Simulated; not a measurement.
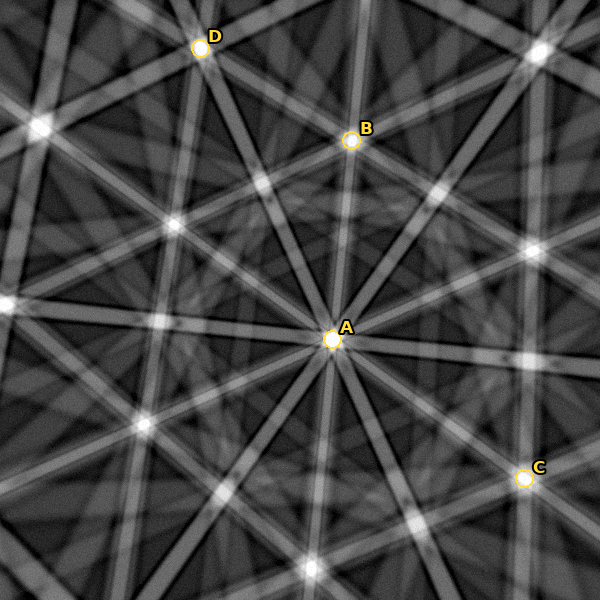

Simulated Kikuchi (electron backscatter) pattern at 30 kV: kinematic bands of width 2θ(Bragg) in gnomonic projection, seen from the camera side; the frame spans ±42° from its centre. Crystal: TePd2O, space group P-6m2 (No. 187), a = 3.665 Å, c = 5.820 Å (hexagonal axes). Structure: the geometry relaxed with DFT PBE, scalar-relativistic, plane waves, PAW; the starting structure was generated, so it need not be a known form of this composition.

```cif
data_structure
_symmetry_space_group_name_H-M 'P-6m2'
_symmetry_Int_Tables_number 187
_cell_length_a 3.6653
_cell_length_b 3.6653
_cell_length_c 5.8204
_cell_angle_alpha 90.000
_cell_angle_beta 90.000
_cell_angle_gamma 120.000
_cell_volume 67.72
loop_
_atom_site_label
_atom_site_type_symbol
_atom_site_symmetry_multiplicity
_atom_site_Wyckoff_symbol
_atom_site_fract_x
_atom_site_fract_y
_atom_site_fract_z
_atom_site_occupancy
Te1 Te 1 c 0.33333 0.66667 0.00000 1
Pd1 Pd 2 g 0.00000 0.00000 0.72926 1
O1 O 1 f 0.66667 0.33333 0.50000 1
```

Pole A is [001] and pole B is [-101].

> Index the poles C and D.

C is [111], 32.2° from A and 55.0° from B. D is [-2-11], 47.5° from A and 24.2° from B.

> Which band joins A and B, and how wide is it?

It comes from the planes common to both zones. The strongest order is 0 1 0 with d = 3.174 Å, so the band is 2θ = 1.3° wide (λ = 0.0698 Å). Other orders of the same planes (0 2 0, 0 3 0) lie on the same centre line with other widths.

The PBE cell relaxation behind this (4 atoms in its input) needed 97 s on one thread (processor not recorded). The program was a development build.
